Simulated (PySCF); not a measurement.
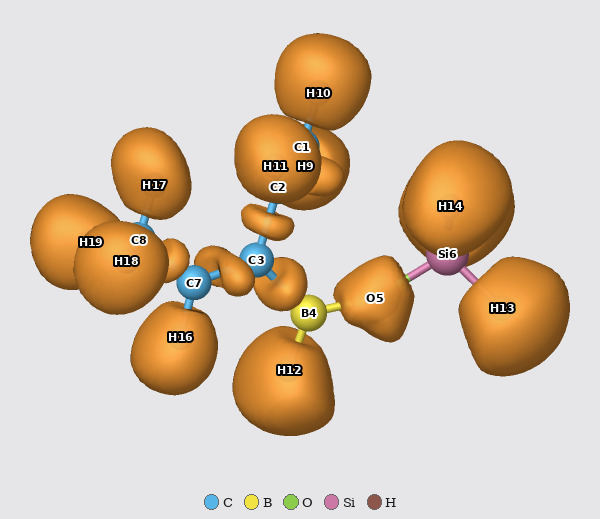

C5H11BOSi (SMILES C=C/C(BO[SiH3])=C\C). Isosurface of the ELF at 0.8 (orange), seen at a tilt. Only the valence region is drawn (cores and ρ < 0.01 e/Å³ removed).

Geometry: GFN2-xTB.

These are results of PySCF 2.14.0, PBE0/pcSseg-1, SCF density, gas phase, non-relativistic, not measurements.

```xyz
19

C     0.0593    1.7294    0.7961
C    -0.4968    0.5281    0.7496
C    -0.4506   -0.3474   -0.4319
B     0.9429   -0.6732   -1.0851
O     2.0893   -0.3841   -0.5007
Si    3.0981    0.1092    0.6531
C    -1.5686   -0.8973   -0.9290
C    -2.9614   -0.6889   -0.4376
H     0.5520    2.1528   -0.0633
H     0.0224    2.3441    1.6798
H    -1.0011    0.1343    1.6253
H     0.9831   -1.2221   -2.1306
H     4.2542   -0.7801    0.5197
H     2.5065   -0.0139    1.9871
H     3.4205    1.4977    0.3298
H    -1.4867   -1.5511   -1.7885
H    -2.9929   -0.0217    0.4186
H    -3.4096   -1.6453   -0.1659
H    -3.5705   -0.2613   -1.2343
```

### Where are the electrons localised?

The ELF exceeds this value in one region between bonded B–C atoms (shared pairs), four regions between bonded C–C atoms (shared pairs), eleven regions around hydrogen nuclei and one region on O in which the atom's valence shell and bonds are merged.

Values along some short contacts:
B–O (1.32 Å): the ELF peaks at about 0.90 between the atoms (a short, strongly polar bond). C–C (1.32 Å): the ELF peaks at about 0.90 between the atoms (a multiple bond).

The PBE0/pcSseg-1 NMR shielding run behind this (19 atoms in its input) took 41 s of wall time on one thread of Arm Neoverse V2, with a peak memory of 0.88 GiB. The host was shared, so the time is rough.
